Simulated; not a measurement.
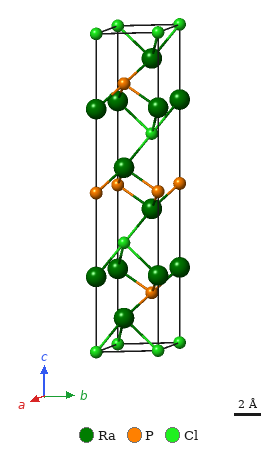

Starting structure of crystalline Ra₂PCl (built on the Ba2PCl-type type) (coarse preliminary run). The picture is a ball-and-stick view of the conventional cell (3 times the calculation's cell), seen slightly off an axis. Lengths and directions refer to the drawn axes.

Case: volume 42.120 Å^3/atom.

Method: DFT PBEsol, scalar-relativistic, plane waves, PAW.

Input
```yaml
crystal:
  lattice:
    - [2.4250957787, 1.4001297007, 8.2699450468]
    - [-2.4250957787, 1.4001297007, 8.2699450468]
    - [0.0, -2.8002594013, 8.2699450468]
  atoms:
    - { symbol: Ra, position: [0.2363150618, 0.2363150618, 0.2363150618] }
    - { symbol: Ra, position: [0.7636849382, 0.7636849382, 0.7636849382] }
    - { symbol: P, position: [0.5, 0.5, 0.5] }
    - { symbol: Cl, position: [0.0, 0.0, 0.0] }
basis:
  ecutwfc: 600
  ecutrho_ratio: 5
kpoints:
  mp_grid: { grid: [4, 4, 4] }
hamiltonian:
  xc: pbesol
scf:
  occupations: { method: gaussian, width: 0.05 }
output:
  forces: true
  stress: true
  eigenvalues: true
relax:
  f_tol: 0.04
  max_steps: 40
  cell: { stress_tol: 0.4, fix: [volume] }
```

Command:
```bash
dft run input.yaml --threads 4 --pin off --max-ram 4096MiB --backend cpu --events-out ev --progress --plain --runs-dir out
```

Predict the outcome.

Answer. The energy falls by 10.0 meV per cell of the calculation in 2 accepted moves (3 points after the start). Largest force component: 0.21 eV/Å at the start, 0.0012 eV/Å at the end. Pressure: −2.19 GPa at the start and −2.51 GPa at the end. The SCF was repeated once at an unchanged geometry on a basis and grid sized afresh for the cell, which shifted the energy by less than 0.05 meV per cell of the calculation at most. The largest moves relative to the cell, 0.040 Å, are those of Ra1 and Ra2. Ra1 goes along +c. Cl and P stay in place. The drawn cell changes at constant volume: a = b 4.850 → 4.868 Å (+0.4 %), c 24.810 → 24.631 Å (−0.7 %). Some distances before and after: Ra1–Cl4 3.693 → 3.663 Å, Ra1–P3 3.290 → 3.314 Å. The space group stays R-3m (No. 166).

The structure at the end:

```xyz
4
Lattice="2.4339 1.4052 8.2103 -2.4339 1.4052 8.2103 0.0000 -2.8104 8.2103" Properties=species:S:1:pos:R:3 pbc="T T T"
Ra    0.0000    0.0000    5.8605
Ra    0.0000    0.0000   18.7703
P     0.0000    0.0000   12.3154
Cl    0.0000    2.8104   16.4205
```

Time and hardware: a run of the PBEsol fixed-volume relaxation behind this (4 atoms in its input) took 9.7 s on 4 threads of Arm Neoverse V2, with a peak memory of 0.92 GiB. The host was shared, so the time is rough. The program was a development build.
